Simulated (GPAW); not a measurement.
# Polarising 1T-ZnCl2 monolayer with a field along the normal

The dipole of the cell at several fields, atoms fixed. What does the strongest field give, and what length does the slope stand for?

Set-up. GPAW 26.7.0, plane waves (400 eV), PAW setups, PBE, 12×12 mesh, a dipole layer in the vacuum; geometry relaxed without an applied field with GPAW. The cell's area is 11.20 Å², and e/ε0 = 180.95 V Å.

What came out, but for one run:

| field (V/Å) | dipole (e Å) |
| --- | --- |
| −0.2 | −0.0491 |
| −0.1 | −0.0245 |
| −0.05 | −0.0123 |
| 0.05 | 0.0123 |
| 0.1 | 0.0245 |
| 0.2 | 0.0491 |
| 0.3 | ? |

To predict: What is the dipole at 0.3 V/Å?

A: A line through the 6 points has the slope α = 0.245 e Å per V/Å and the intercept p₀ = 0.0000 e Å (r.m.s. residual 3.1e−05). At 0.3 V/Å it gives p = 0.0000 + 0.245 × 0.3 = 0.0736 e Å; the run gives 0.0736 e Å, so the response stays linear to 0.0 % of the induced part. Dividing by ε0 and the area: α/(ε0 A) = 0.245 × 180.95 / 11.20 = 3.97 Å, against 2.74 Å between the outer nuclei. For a gapped layer this length is t(1 − 1/ε), so it fixes ε only once a thickness t is chosen.

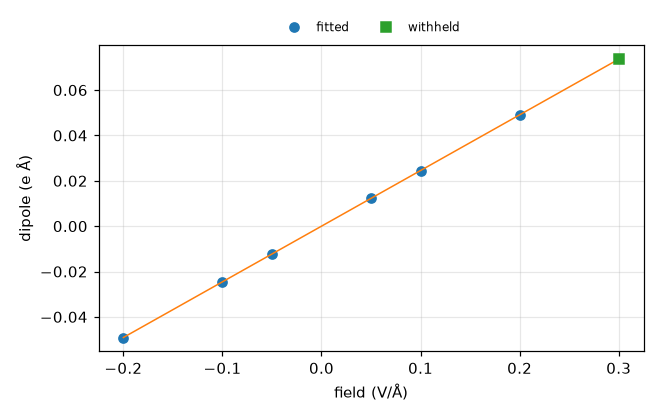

The line and the withheld run.

**Limits.** This is the electronic response alone; ions that move would add to it in polar layers. No run was spin-polarised, so magnetic states weren't tested.

Wall times in the study that this comes from, which may hold more runs than are used here (GPAW, PBE, ZnCl2, 3 atoms, k-mesh 12×12), all on 1 thread of Arm Neoverse N1, shared host:

| run | cutoff | runs | wall time |
| --- | --- | --- | --- |
| relaxation | 600 eV | 1 | 14 min |
| whole script | 400 eV | 8 | 51 s to 3.2 min each |
